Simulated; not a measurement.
**As₂RhAu₃: density, localisation and related maps**

Input file:

```
crystal:
  lattice:
    - [3.8169789635, 0.0, 0.0]
    - [-1.9084894818, 3.3056007481, 0.0]
    - [0.0, 0.0, 8.7163433887]
  atoms:
    - { symbol: As, position: [0.3333333333, 0.6666666667, 0.678035724] }
    - { symbol: As, position: [0.6666666667, 0.3333333333, 0.321964276] }
    - { symbol: Rh, position: [0.0, 0.0, 0.0] }
    - { symbol: Au, position: [0.3333333333, 0.6666666667, 0.1626583031] }
    - { symbol: Au, position: [0.6666666667, 0.3333333333, 0.8373416969] }
    - { symbol: Au, position: [0.0, 0.0, 0.5] }
kpoints:
  mp_grid: { grid: [12, 12, 4] }
hamiltonian:
  xc: r2scan
  dispersion: rvv10
scf:
  occupations: { method: fermi_dirac, width: 0.03 }
relax:
  f_tol: 0.01
  cell: {}
  max_steps: 120
output:
  write_density: true
  write_potential: true
  elf: true
  volumetric_format: npy
```

Run with:

```sh
dft run input.yaml --threads 2 --pin off --max-ram 2211MiB --backend cpu --events-out ev --progress --plain --runs-dir out
```

Below, planes, directions and counts refer to the conventional cell (a = 4.00 Å, b = 4.00 Å, c = 7.93 Å, α = 90.00°, β = 90.00°, γ = 120.00°).

The fields are those of the run's last geometry, not of the input's.

Space group P-3m1; a cell that goes back to a database of computed crystals (as listed there, or changed since), not necessarily the ambient phase; started from the K2NaCl3-164 prototype, which need not be the ambient phase; computed without spin polarisation.

The calculation used DFT, r2SCAN+rVV10, plane waves, PAW.

Core electrons are frozen (PAW), and the valence fields are smoothed inside the atomic spheres.

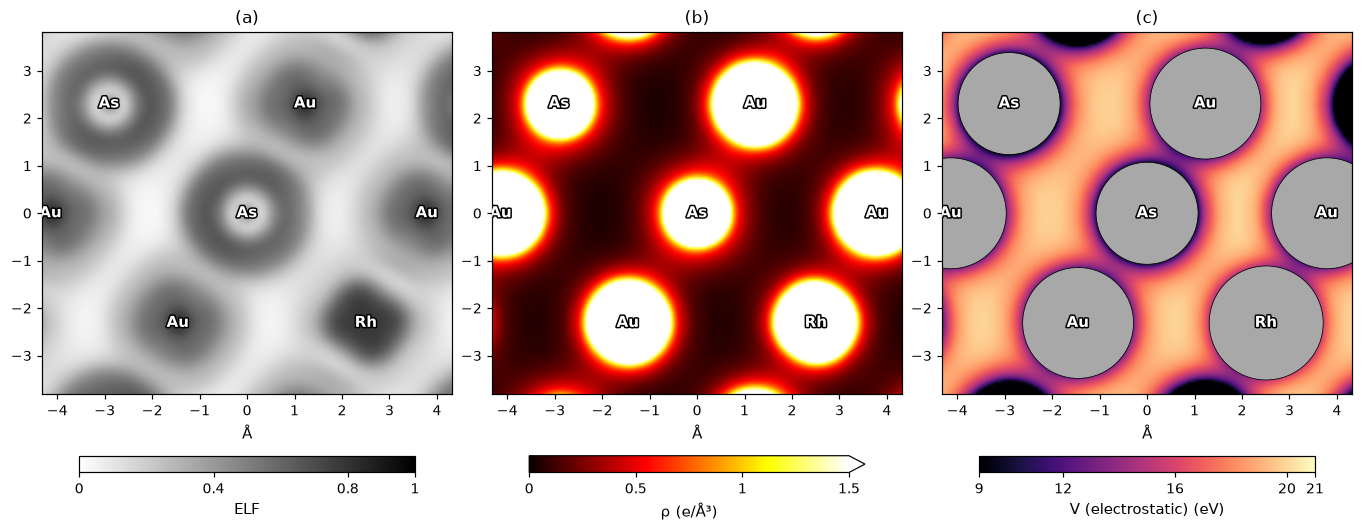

Figure 1. (a) ELF; (b) valence charge density (pseudo); (c) electrostatic potential energy of an electron on the (110) plane of the conventional cell. Grey discs cover the atomic cores in the potential map.

Q: What does the map show?

A: The section cuts through As, Rh and Au sites. As–Au (2.62 Å): ρ is about 0.43 e/Å³ halfway; the ELF is about 0.40 at the midpoint and 0.30 at its lowest between the atoms. Rh–Au (2.64 Å): ρ is about 0.41 e/Å³ halfway; the ELF is about 0.30 at the midpoint (no shared electron pair shows on this line). As–Au (2.73 Å): ρ at the midpoint is about 0.36 e/Å³; the ELF is about 0.35 at the midpoint. Between the atoms the lowest density in this plane is 0.05 e/Å³. The features right at Rh and Au lie inside the PAW spheres, where the map follows smoothed inner orbitals and isn't to be read closely. Outside the cores the potential energy rises away from the atoms and is highest about 1.9 Å from the nearest atoms; its zero is arbitrary.

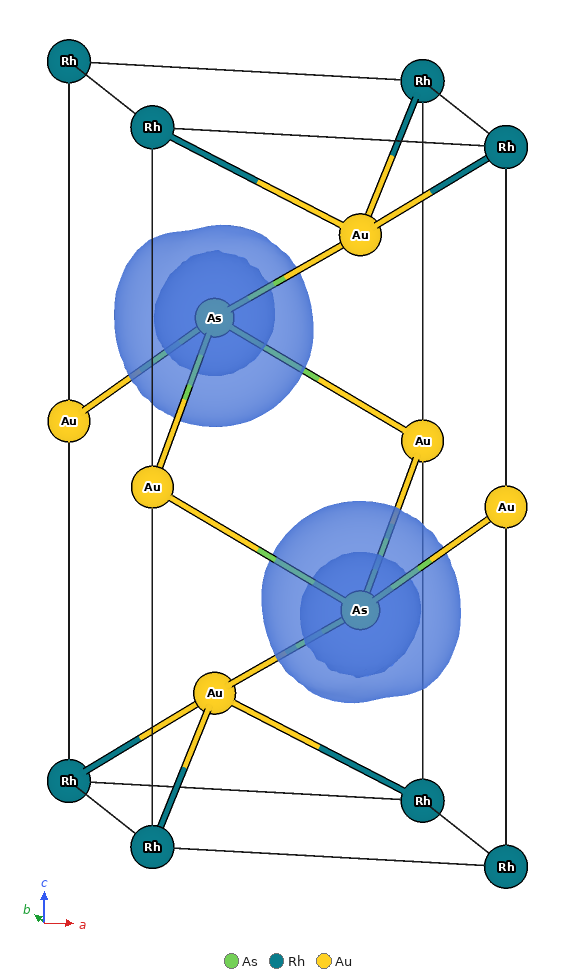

Figure 2. Isosurface of the ELF at 0.55 (blue), seen slightly off an axis. Core shells and regions of very low density are left out. Sticks mark near contacts.

Q: Identify the bonds, lone pairs and shells in this picture.

A: At this value the surface marks out two regions wrapped around As (the valence shell of each), counted in one cell of 6 atoms. Regions shared between cells count once.

Timing: the r2SCAN+rVV10 relaxation behind this (6 atoms in its input) needed 6.6 min of wall time on 2 threads of AMD EPYC 7R43 (Zen 3), with a peak memory of 1.2 GiB. The host was shared, so the time is rough. The program was a development build.
